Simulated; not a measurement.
**I(V) of Fe(100) / 5 layers LiF / Al(100)**

How much leaks through the barrier in Fe(100) / 5 layers LiF / Al(100)?

Program: an electronic-structure code. Level of theory: plane-wave DFT, PBE+D3(BJ), PAW files, collinear spin; relaxation of a short slab with its lowest layers held; PAW set soft_1, in the first sound run; inputs show where later runs differ. Results are calculated unless marked as measured.

## 1. The starting structure

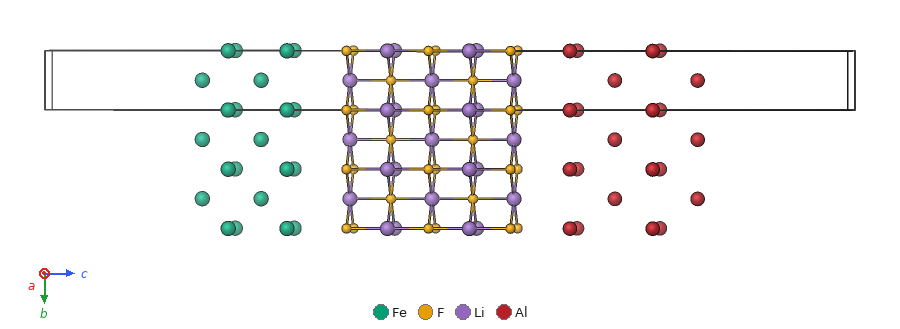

The starting structure, seen from the side, with the c axis across the page (iron teal, fluorine orange, lithium purple, aluminium red). 1×3×1 cells are drawn. Some periodic images of atoms are drawn too.

The cell holds 18 atoms: 4 Fe, 5 F, 5 Li and 4 Al. Its edges and angles: a = 2.866 Å, b = 2.866 Å, c = 39.151 Å, α = 90.0°, β = 90.0°, γ = 90.0°. It derives from LiF and Al and Fe. Vacuum lies along c.

## 2. Relaxation of a short slab

The distances at the junction aren't known in advance. A short slab of four layers a side finds them cheaply; its lowest layers are held. D3(BJ) dispersion is added in case the barrier binds weakly; it also acts between the metal's atoms, where it tends to overbind.

Input file input.yaml:

```yaml
crystal:
  lattice:
    - [2.8665, 0.0, 0.0]
    - [0.0, 2.8665, 0.0]
    - [0.0, 0.0, 39.1508198622]
  atoms:
    - { symbol: Fe, position: [0.5, 0.5, 0.1532534956], spin: 3.0 }
    - { symbol: Fe, position: [0.0, 0.0, 0.1898619244], spin: 3.0 }
    - { symbol: Fe, position: [0.5, 0.5, 0.2264703531], spin: 3.0 }
    - { symbol: Fe, position: [0.0, 0.0, 0.2630787819], spin: 3.0 }
    - { symbol: F, position: [0.0, 0.0, 0.3371513048] }
    - { symbol: Li, position: [0.5, 0.5, 0.3371513048] }
    - { symbol: F, position: [0.5, 0.5, 0.3882147062] }
    - { symbol: Li, position: [0.0, 0.0, 0.3882147062] }
    - { symbol: F, position: [0.0, 0.0, 0.4392781076] }
    - { symbol: Li, position: [0.5, 0.5, 0.4392781076] }
    - { symbol: F, position: [0.5, 0.5, 0.490341509] }
    - { symbol: Li, position: [0.0, 0.0, 0.490341509] }
    - { symbol: F, position: [0.0, 0.0, 0.5414049104] }
    - { symbol: Li, position: [0.5, 0.5, 0.5414049104] }
    - { symbol: Al, position: [0.0, 0.0, 0.6154774333] }
    - { symbol: Al, position: [0.5, 0.5, 0.6670248744] }
    - { symbol: Al, position: [0.0, 0.0, 0.7185723155] }
    - { symbol: Al, position: [0.5, 0.5, 0.7701197566] }
magnetization:
  spin_polarized: true
kpoints:
  mp_grid: { grid: [9, 9, 1] }
hamiltonian:
  xc: pbe
  dispersion: d3bj
  pseudopotentials: { kind: paw, paw: { folder: soft_1 } }
scf:
  occupations: { method: fermi_dirac, width: 0.1 }
relax:
  f_tol: 0.03
  max_steps: 80
  constraints: [{ sites: [0, 1] }]
output:
  write_potential: true
  write_density: true
  volumetric_format: npy
```

Started as:

```bash
dft run input.yaml --threads 4 --pin off --max-ram 15360MiB --backend cpu --events-out ev --progress --plain --runs-dir out
```

Numbers of over 12 decimals in the logs are rounded to 6 here.

What it wrote:

```text
Engine: dft, aarch64-unknown-linux-gnu
Pseudopotentials: kind: paw
Pseudopotential: Fe, paw, valence charge 16, recommended cutoff 420 eV (normal), soft_1/Fe.paw
Pseudopotential: F, paw, valence charge 7, recommended cutoff 420 eV (normal), soft_1/F.paw
Pseudopotential: Li, paw, valence charge 3, recommended cutoff 420 eV (normal), soft_1/Li.paw
Pseudopotential: Al, paw, valence charge 3, recommended cutoff 420 eV (normal), soft_1/Al.paw
Functional definition: PBE
  parameter kappa = 0.804
  parameter beta = 0.066725
  exchange = pbe_x(kappa = kappa, mu = beta*pi^2/3)
  correlation = pbe_c(beta = beta)
Crystal: 18 atoms, lattice volume = 321.695 Å³
Basis set: ecut = 420 eV, 6295 PW (Γ), exchange–correlation on 40×40×540 points (8 copies of the dense FFT grid, shifted against one another)
Bands: 87, of which v1, the nominal top of the filled ones, is band 63 counted from 1 (62 counted from 0)
Symmetry: 8 space group operations
Space group: P4mm (ITA 99), of the structure as read, at distance tolerance 6.9e-5 Å
Magnetic group: BNS 99.163 (UNI 823), of the structure as read, at distance tolerance 6.9e-5 Å
k-points: 15 of 81
Non-local potential: Fe, projectors of the file, l = 0: 3, l = 1: 2, l = 2: 3, l = 3: 1
Non-local potential: F, projectors of the file, l = 0: 2, l = 1: 2, l = 2: 1
Non-local potential: Li, projectors of the file, l = 0: 3, l = 1: 2, l = 2: 1
Non-local potential: Al, projectors of the file, l = 0: 2, l = 1: 2, l = 2: 1
PAW form: soft (Blöchl's): semilocal exchange-correlation on the pseudo side does not see the compensation charge
PAW one-centre angular grid: Fe, 590 points (default); XC on 64 Gauss nodes
PAW one-centre angular grid: F, 110 points (default); XC on 64 Gauss nodes
PAW one-centre angular grid: Li, 110 points (default); XC on 96 Gauss nodes
PAW one-centre angular grid: Al, 110 points (default); XC on 64 Gauss nodes
Initial density: superposition of atomic densities (neutral atoms: chi_scale 0, normalization atom)
Starting moments: Σ|m| = 12 μB on 4 of 18 sites
Initial wavefunctions: pseudopotential atomic-orbital guess
Functional: x = pbe(κ = 0.804, μ = 0.219515), c = pbe(β = 0.066725)
SCF iter   1: F=—  HF=-25154.927543 eV  |F-HF|=—  |Δ(HF+E_count)|=         —  Δρ=3.59e-2 (↑3.07e-2 ↓3.59e-2)  dr2=4.02e1  dr2_m=4.40e-1  M=11.452 μB ∫|m|=11.573 μB  β_m=0.30  ethr=3.10e-3  ⟨swp⟩=9.0  Hψ=12720  notcnv=0  defer=73
Mixer restart at iter 1: flushing history
preconditioner: auto → LDOS  [metal: Δε(μ)=0.002 eV  Ē_g=9.419 eV  σ=0.100 eV  W_gap=0.00  n_scr=64 (ndim 8)  ℏωp=17.8 eV  f_vac=0.292  D(μ)=7.65/eV (n_scr^D=24)]
spin=Collinear: LDOS preconditioning applied to the charge; magnetization (m = ρ↑ − ρ↓) channel mixes plain (no charge-response kernel on spin).
SCF iter   2: F=—  HF=-25151.408644 eV  |F-HF|=—  |Δ(HF+E_count)|=    3.52e0  Δρ=1.66e-2 (↑1.29e-2 ↓1.66e-2)  dr2=5.47e0  dr2_m=2.76e-1  M=11.476 μB ∫|m|=11.678 μB  β_m=0.38  ethr=3.10e-3  ⟨swp⟩=2.4  Hψ=4839  notcnv=0  defer=215
SCF iter   3: F=—  HF=-25152.162514 eV  |F-HF|=—  |Δ(HF+E_count)|=   7.54e-1  Δρ=9.68e-3 (↑6.15e-3 ↓9.68e-3)  dr2=3.70e0  dr2_m=9.12e-2  M=11.425 μB ∫|m|=11.721 μB  β_m=0.49  ethr=3.10e-3  ⟨swp⟩=2.9  Hψ=4261  notcnv=0  defer=250
SCF iter   4: F=—  HF=-25152.516618 eV  |F-HF|=—  |Δ(HF+E_count)|=   3.54e-1  Δρ=5.71e-3 (↑5.10e-3 ↓5.71e-3)  dr2=3.26e0  dr2_m=3.29e-2  M=11.349 μB ∫|m|=11.708 μB  β_m=0.59  ethr=2.94e-3  ⟨swp⟩=1.6  Hψ=3083  notcnv=0  defer=259
SCF iter   5: F=—  HF=-25152.794619 eV  |F-HF|=—  |Δ(HF+E_count)|=   2.78e-1  Δρ=4.55e-3 (↑4.55e-3 ↓3.03e-3)  dr2=1.64e-1  dr2_m=8.69e-3  M=11.110 μB ∫|m|=11.576 μB  β_m=0.48  ethr=2.59e-3  ⟨swp⟩=2.0  Hψ=3155  notcnv=0  defer=267
SCF iter   6: F=—  HF=-25152.767634 eV  |F-HF|=—  |Δ(HF+E_count)|=         —  Δρ=2.48e-3 (↑1.93e-3 ↓2.48e-3)  dr2=1.55e-1  dr2_m=1.35e-2  M=11.015 μB ∫|m|=11.489 μB  β_m=0.48  ethr=1.30e-4  ⟨swp⟩=2.2  Hψ=4437  notcnv=0  defer=264
SCF iter   7: F=—  HF=-25152.765023 eV  |F-HF|=—  |Δ(HF+E_count)|=   2.61e-3  Δρ=1.39e-3 (↑1.09e-3 ↓1.39e-3)  dr2=1.76e-2  dr2_m=4.26e-3  M=11.030 μB ∫|m|=11.501 μB  β_m=0.74  ethr=1.23e-4  ⟨swp⟩=1.3  Hψ=2634  notcnv=0  defer=265
SCF iter   8: F=—  HF=-25152.765193 eV  |F-HF|=—  |Δ(HF+E_count)|=   1.70e-4  Δρ=4.28e-4 (↑3.36e-4 ↓4.28e-4)  dr2=1.58e-3  dr2_m=5.29e-5  M=11.032 μB ∫|m|=11.504 μB  β_m=0.61  ethr=1.40e-5  ⟨swp⟩=1.8  Hψ=3154  notcnv=0  defer=266
SCF iter   9: F=—  HF=-25152.764907 eV  |F-HF|=—  |Δ(HF+E_count)|=   2.86e-4  Δρ=1.41e-4 (↑1.41e-4 ↓1.03e-4)  dr2=2.88e-4  dr2_m=2.54e-5  M=11.030 μB ∫|m|=11.502 μB  β_m=0.62  ethr=1.25e-6  ⟨swp⟩=2.0  Hψ=3781  notcnv=0  defer=266
SCF iter  10: F=—  HF=-25152.764914 eV  |F-HF|=—  |Δ(HF+E_count)|=   6.22e-6  Δρ=4.58e-5 (↑4.24e-5 ↓4.58e-5)  dr2=3.08e-5  dr2_m=1.73e-6  M=11.029 μB ∫|m|=11.501 μB  β_m=0.63  ethr=2.29e-7  ⟨swp⟩=2.0  Hψ=3312  notcnv=0  defer=266
SCF iter  11: F=—  HF=-25152.764919 eV  |F-HF|=—  |Δ(HF+E_count)|=   5.25e-6  Δρ=2.25e-5 (↑1.66e-5 ↓2.25e-5)  dr2=1.13e-5  dr2_m=3.33e-7  M=11.030 μB ∫|m|=11.501 μB  β_m=0.61  ethr=2.45e-8  ⟨swp⟩=2.0  Hψ=3617  notcnv=0  defer=266
SCF iter  12: F=-25152.764909 eV  HF=-25152.764920 eV  |F-HF|=1.11e-5  |Δ(HF+E_count)|=   1.23e-6  Δρ=2.26e-5 (↑7.81e-6 ↓2.26e-5)  dr2=1.17e-5  dr2_m=4.13e-7  M=11.030 μB ∫|m|=11.501 μB  ethr=9.00e-9  ⟨swp⟩=8.8  Hψ=18128  notcnv=0
WARN: dispersion: an atom stands within reach of a switch of its C6 between two reference coordination numbers of its element: through that C6 alone, e_disp changes by 0.025 eV or more while the distances to its neighbours run over a stretch of 0.05 Å that contains this geometry (sites counted from 0 in the run's list of atoms or, in a supercell that it derives, in that cell's: here a list of 18) — site 0 (Fe): coordination number 5.412 (about 4.92 to 5.90 with every neighbour 0.05 Å farther or nearer), switch near 5.393 between the references 9.138 (weight 0.76) and 1.648 (weight 0.24), e_disp changing by some 0.15 eV; [rest of the remark cut]
SCF 1 converged in 12 iterations: F = -25152.764909 eV  dr2 = 1.17e-5
  greatest PAW one-centre occupation: 1.001 electrons in one spin orbital (limit 2), on the Fe atom at site 3 (counted from 0), in its partial waves of l = 1
relax step   1: F+E_penalty+E_count = -25152.76490898 eV  Δ(F+E_penalty+E_count) = +0.000e0 eV  max|allowed force component| = 2.517e0 eV/Å  Δτ_max = 0.0000 Å  (12 SCF iters, dr2 threshold 2.25e-5 eV, accepted)
Initial density: handed on by an earlier stage of this run
Starting moments: Σ|m| = 12 μB on 4 of 18 sites; this step starts from the density that it was given
[...]
spin=Collinear: LDOS preconditioning applied to the charge; magnetization (m = ρ↑ − ρ↓) channel mixes plain (no charge-response kernel on spin).
SCF iter   2: F=—  HF=-25153.040207 eV  |F-HF|=—  |Δ(HF+E_count)|=   1.46e-4  Δρ=3.77e-5 (↑3.77e-5 ↓3.44e-5)  dr2=2.61e-5  dr2_m=1.52e-6  M=10.869 μB ∫|m|=11.360 μB  β_m=0.47  ethr=1.00e-7  ⟨swp⟩=2.0  Hψ=3389  notcnv=0  defer=266
SCF iter   3: F=—  HF=-25153.040208 eV  |F-HF|=—  |Δ(HF+E_count)|=   5.65e-7  Δρ=2.71e-5 (↑2.71e-5 ↓2.13e-5)  dr2=4.77e-6  dr2_m=1.05e-6  M=10.869 μB ∫|m|=11.359 μB  β_m=0.47  ethr=2.07e-8  ⟨swp⟩=2.0  Hψ=4055  notcnv=0  defer=266
SCF iter   4: F=—  HF=-25153.040208 eV  |F-HF|=—  |Δ(HF+E_count)|=   3.96e-7  Δρ=1.15e-5 (↑9.98e-6 ↓1.15e-5)  dr2=2.40e-6  dr2_m=2.33e-7  M=10.869 μB ∫|m|=11.359 μB  β_m=0.57  ethr=3.79e-9  ⟨swp⟩=2.0  Hψ=3167  notcnv=0  defer=266
SCF iter   5: F=—  HF=-25153.040209 eV  |F-HF|=—  |Δ(HF+E_count)|=   4.61e-7  Δρ=6.10e-6 (↑6.10e-6 ↓5.15e-6)  dr2=5.16e-7  dr2_m=4.92e-8  M=10.869 μB ∫|m|=11.359 μB  β_m=0.50  ethr=1.90e-9  ⟨swp⟩=2.0  Hψ=3151  notcnv=0  defer=267
SCF iter   6: F=—  HF=-25153.040209 eV  |F-HF|=—  |Δ(HF+E_count)|=   5.40e-8  Δρ=3.30e-6 (↑3.30e-6 ↓1.66e-6)  dr2=5.46e-8  dr2_m=1.56e-8  M=10.869 μB ∫|m|=11.359 μB  β_m=0.65  ethr=4.10e-10  ⟨swp⟩=2.0  Hψ=3329  notcnv=0  defer=267
SCF iter   7: F=-25153.040209 eV  HF=-25153.040209 eV  |F-HF|=8.66e-8  |Δ(HF+E_count)|=   4.27e-9  Δρ=2.13e-6 (↑1.39e-6 ↓2.13e-6)  dr2=9.06e-8  dr2_m=2.22e-9  M=10.869 μB ∫|m|=11.359 μB  ethr=4.34e-11  ⟨swp⟩=6.9  Hψ=15448  notcnv=0
WARN: dispersion: an atom stands within reach of a switch of its C6 between two reference coordination numbers of its element: through that C6 alone, e_disp changes by 0.025 eV or more while the distances to its neighbours run over a stretch of 0.05 Å that contains this geometry (sites counted from 0 in the run's list of atoms or, in a supercell that it derives, in that cell's: here a list of 18) — site 0 (Fe): coordination number 5.335 (about 4.85 to 5.82 with every neighbour 0.05 Å farther or nearer), switch near 5.393 between the references 1.648 (weight 0.97) and 9.138 (weight 0.03), e_disp changing by some 0.15 eV. [rest of the remark cut]
SCF 9 converged in 7 iterations: F = -25153.040209 eV  dr2 = 9.06e-8
relax step   9: F+E_penalty+E_count = -25153.04020858 eV  Δ(F+E_penalty+E_count) = -7.535e-5 eV  max|allowed force component| = 1.097e-2 eV/Å  Δτ_max = 0.0022 Å  (7 SCF iters, accepted)
NSCF: frozen V_eff on 15 k-points
the band table was solved once a step of the walk had ended and its energy, with any forces and stress, was formed, with the checks that follow a solve (14995 applications of the Hamiltonian). They found nothing against the state; the energy, forces and stress were not computed again (output.eigenvalues in the input reference)
WARN: The output density's exchange-correlation potential varies sharply where the density is thin. Do not read a vacuum level from v_tot or v_xc, or from such a field of the output density. On a cell that repeats whose density bears no net charge and no dipole along the vacuum's axis use v_es (v_loc + v_h of the components); under efield.dipole_correction with no amplitude use v_es + v_field, which holds any externa [...]
SCF converged after 7 iterations
Magnetization: 10.8686 μB (68.4343 up, 57.5657 down)
Absolute magnetization: 11.3594 μB (∫|ρ↑−ρ↓|, with the PAW one-centre terms)
Spin contamination: 0.3396 ħ² per cell (⟨S²⟩ above its minimum at these occupations)
Per-site moments (μB) at R_I (Å): [(2.961919, 1.024016), (2.519843, 1.024016), (2.427029, 0.997562), (2.809982, 0.929947), (0.024874, 0.836120), (-0.00196708, 0.809842), (0.000453434, 0.809842), (0.000431793, 0.796525), (7.143364795308608e-6, 0.796525), (4.404180564274064e-6, 0.799427), (3.5550830471182603e-7, 0.799427), (3.672719320743848e-8, 0.801810), (-3.3141447811702175e-7, 0.801810), (-1.8980189866870741e-7, 0.836287), (-2.6469076789385815e-7, 1.182431), (5.34021791586617e-8, 1.182431), (-3.4054285697764367e-7, 1.182431), (-2.1491678655940688e-8, 1.182431)]
Free energy (F): -25153.040209 eV
Harris-Foulkes:  -25153.040209 eV  (|F-HF|=8.66e-8)
Internal energy: -25152.790905 eV  (E = F + TS)
E sigma→0 (E₀):  -25152.915557 eV
Entropy (-TS):   -0.249303 eV (-13.850 meV/atom)
Fermi energy:    4.246475 eV
--- Per-component energies (eV) ---
  E_band       = -2436.931056
  E_kinetic    = 2476.339231
  E_local      = -293102.659551  (includes V_loc(G=0)·N_el)
  E_nonlocal   = 1547.839080
  E_hartree    = 144826.043522
  E_xc         = -1019.823585
  E_vxc        = -1231.943025  (∫ρ·V_xc dr)
  E_paw        = -8558.133599  (= ΣΔE_a)
  E_vpaw       = -1778.515018  (= ΣTr[D̂ρ^β])
  E_aug_tail   = 0.000922  (compensation charges beyond the density's cutoff)
  E_ewald      = 128681.497720
  E_disp       = -3.894645  (pairwise vdW)
  E_smearing   = -0.249303  (= −TS)
  E_closure    = -0.000000  (closes the sum)
  Σ components = -25153.040209   (vs F -25153.040209, Δ=0.00e0)
--- Forces (eV/Å), atoms counted from 1 ---
  atom   1  Fe    -0.00000000     0.00000000    -0.34041139
  atom   2  Fe     0.00000000    -0.00000000     0.32698220
  atom   3  Fe     0.00000000    -0.00000000     0.01096870
  atom   4  Fe     0.00000000    -0.00000000     0.00349510
  atom   5  F      0.00000000    -0.00000000     0.00332215
  atom   6  Li    -0.00000000     0.00000000    -0.00427932
  atom   7  F      0.00000000    -0.00000000     0.00260960
  atom   8  Li    -0.00000000    -0.00000000    -0.00133384
  atom   9  F      0.00000000     0.00000000     0.00025621
  atom  10  Li    -0.00000000    -0.00000000    -0.00074962
  atom  11  F      0.00000000     0.00000000     0.00223267
  atom  12  Li    -0.00000000     0.00000000    -0.00251457
  atom  13  F      0.00000000    -0.00000000     0.00254924
  atom  14  Li    -0.00000000     0.00000000    -0.00232232
  atom  15  Al     0.00000000     0.00000000     0.00053867
  atom  16  Al    -0.00000000     0.00000000    -0.00122100
  atom  17  Al     0.00000000    -0.00000000     0.00231992
  atom  18  Al    -0.00000000    -0.00000000    -0.00229719
  max |Σ_I F_I| component: 1.45e-4 eV/Å
--- Band table (eV; the first three rows and the last of 30) ---
  k-point 0 ↑: bands = [... 59 lower, 2.2820, 2.4777, 2.4777, 2.6546, 3.0745, 3.1998, 3.5827, 3.5827, ... 20 higher]
  k-point 1 ↑: bands = [... 59 lower, 2.4801, 2.5669, 2.7215, 2.7551, 3.0457, 3.0468, 3.4171, 3.7282, ... 20 higher]
  k-point 2 ↑: bands = [... 59 lower, 2.6553, 2.7887, 2.9091, 2.9836, 2.9900, 3.0714, 3.1342, 3.7576, ... 20 higher]
  k-point 14 ↓: bands = [... 59 lower, 5.1428, 5.1862, 5.2627, 5.5416, 5.6383, 5.7526, 5.9192, 6.0928, ... 20 higher]
--- Relaxed structure (9 steps of the walk, 9 accepted, 0 SCFs on fresh bases) ---
  F+E_penalty+E_count = -25153.04020858 eV   max|allowed force component| = 1.097e-2 eV/Å
  atoms:
    - { symbol: Fe, position: [0.5, 0.5, 0.153253] }
    - { symbol: Fe, position: [0.0, 0.0, 0.189862] }
    - { symbol: Fe, position: [0.5, 0.5, 0.228106] }
    - { symbol: Fe, position: [-3.4003808287787178e-18, 0.0, 0.261797] }
    - { symbol: F, position: [-4.715754037338885e-17, 0, 0.319380] }
    - { symbol: Li, position: [0.5, 0.5, 0.319691] }
    - { symbol: F, position: [0.5, 0.5, 0.369837] }
    - { symbol: Li, position: [-4.43745303877268e-17, 0.0, 0.371492] }
    - { symbol: F, position: [-4.899735630744565e-17, 0, 0.420814] }
    - { symbol: Li, position: [0.5, 0.5, 0.422139] }
    - { symbol: F, position: [0.5, 0.5, 0.471640] }
    - { symbol: Li, position: [-4.595634564087345e-17, 0.0, 0.473023] }
    - { symbol: F, position: [-4.971071943868412e-17, 0.0, 0.522672] }
    - { symbol: Li, position: [0.5, 0.5, 0.523753] }
    - { symbol: Al, position: [-4.41988069814403e-17, 0, 0.598821] }
    - { symbol: Al, position: [0.5, 0.5, 0.651320] }
    - { symbol: Al, position: [-3.6324258068981805e-17, 0, 0.704884] }
    - { symbol: Al, position: [0.5, 0.5, 0.757510] }
```

It took 4.5 min on 4 threads of Arm Neoverse V1, shared host; peak memory 1.3 GiB.

Step by step:

```tsv
step	energy less that of the first step (eV)	largest force component (eV/Å)
1	0.0000	2.5166
2	-0.1146	0.5003
3	-0.1790	0.3861
4	-0.2448	0.2718
5	-0.2639	0.1962
6	-0.2727	0.0731
7	-0.2751	0.0240
8	-0.2752	0.0408
9	-0.2753	0.0110
```

Forces are held to the 8 operations that the run works with; a distortion that breaks them can't arise in this run.

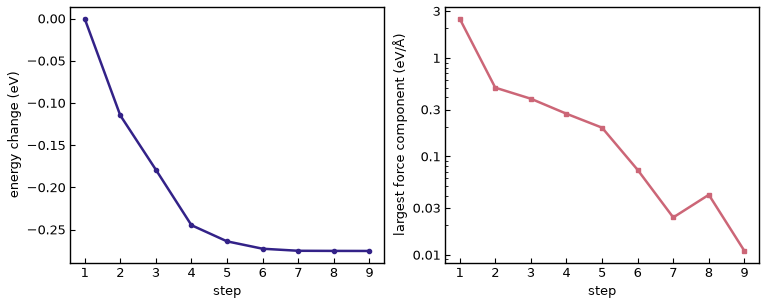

Energy and largest force along the relaxation.

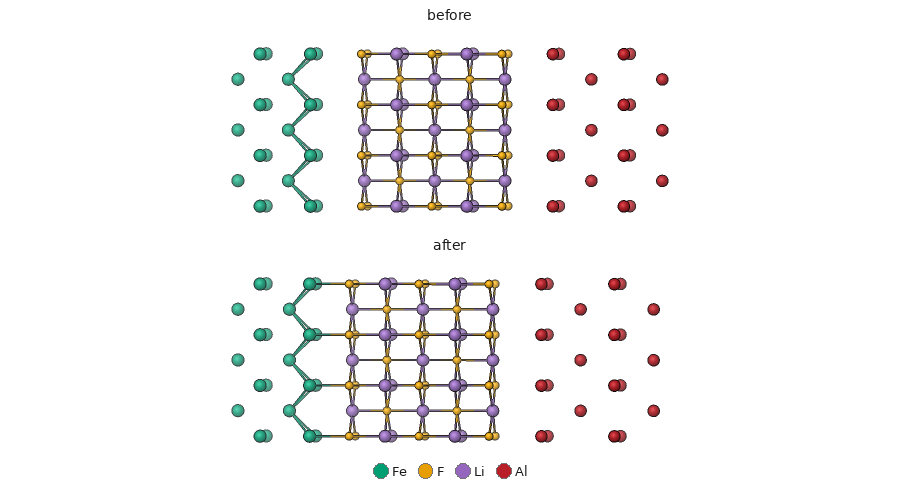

The structure before and after the relaxation, drawn at the same scale.

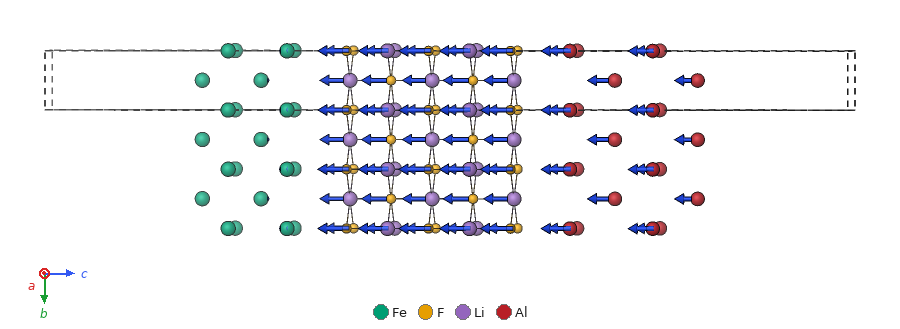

Displacements in the relaxation, exaggerated; the longest in the cell stands for 0.73 Å. 1×3×1 cells are drawn. Some periodic images of atoms are drawn too.

The atoms that moved most (Å):

```tsv
atom	dx	dy	dz	length
F13	0.000	0.000	-0.733	0.733
F11	0.000	0.000	-0.732	0.732
F9	0.000	0.000	-0.723	0.723
F7	0.000	0.000	-0.720	0.720
F5	0.000	0.000	-0.696	0.696
Li14	0.000	0.000	-0.691	0.691
Li6	0.000	0.000	-0.684	0.684
Li12	0.000	0.000	-0.678	0.678
```

This step gave:

```
free energy             : -25153.0402 eV
energy at zero smearing : -25152.9156 eV
Fermi energy            : 4.246 eV
magnetization           : 10.87 μB
absolute magnetization  : 11.36 μB
```

One spacing between layers goes from 2.90 Å at the start to 2.25 Å. The largest force component on a free atom ends at 0.011 eV/Å, under the tolerance of 0.03, after 9 steps.

(Continued in part 2 of 3.)

[Logs are printed without paths, hosts, clocks, repeated set-up lines and the standing remarks that a program may print on its own settings, such as how far it seeks lower states.]

[Hosts, paths, dates, database ids (printed as entryN), source tags and the programs' standing remarks are cut or masked in the printed files.]
